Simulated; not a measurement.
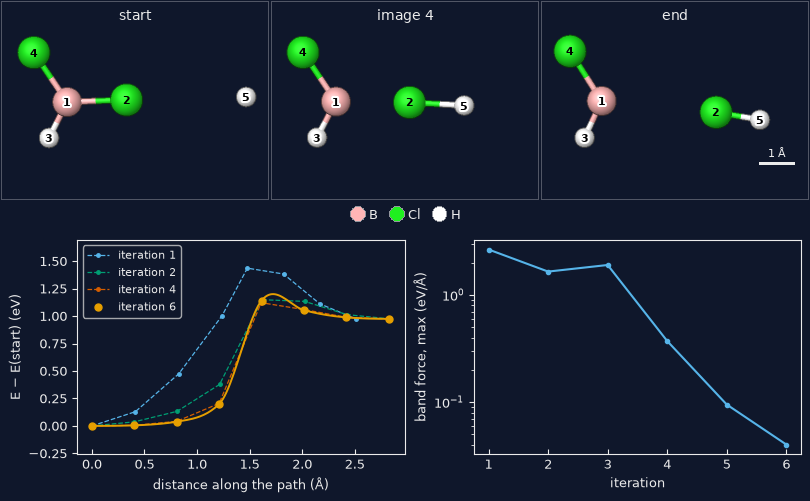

NEB run on BH$_{2}$Cl$_{2}$ (multiplicity 2), made up of BHCl2 and H. Images are numbered from 0 (start) to 7 (end). The plot follows the band through its iterations. A ball-and-stick model, seen at a tilt.

All numbers below come from an electronic-structure code, UKS PBE/def2-SVP. Run with 6 movable images; no climbing image; force threshold 0.05 eV/Å; iteration limit 60; starting path through a guess of the saddle point.

**How did the profile develop, and is the result final?**

The run is converged, with reservations. The band converged in 6 iterations. The largest component of the band force went from 2.7 to 0.04 eV/Å. No image climbed, so unless symmetry puts the highest image on the saddle point, the true maximum along this path can be higher. The first iteration put the highest image at 1.44 eV. The highest point, image 4, lies 1.14 eV above the start and 0.17 eV above the end; the end is at +0.97 eV relative to the start.

Limits of the set-up: the start holds two separate molecules, 3.5 Å apart at their closest, whose relative position is a soft coordinate and is computed without a dispersion correction.

The run took 63 s on 1 thread of Arm Neoverse V2, with other jobs on the host, peak memory 0.11 GiB.
